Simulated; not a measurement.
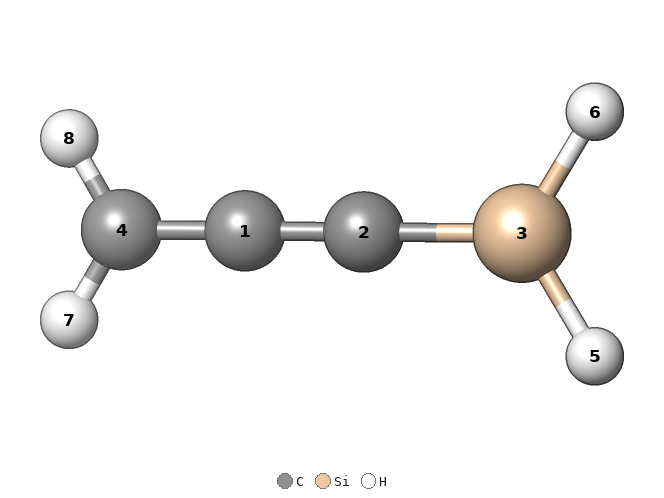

Numbered structure. Computed geometry: PBE0-D4/def2-TZVP optimisation. No frequency run is at hand to confirm it as a minimum.

List the bonds and their lengths.

```csv
bond,length (Å)
C1–C2,1.265
C1–C4,1.315
C2–Si3,1.685
Si3–H5,1.474
Si3–H6,1.474
C4–H7,1.084
C4–H8,1.084
```

The PBE0-D4/def2-TZVP run behind this (8 atoms in its input) took 22 s (wall time) on 2 threads of Arm Neoverse V2. The host was shared with other jobs. The program was a development build.
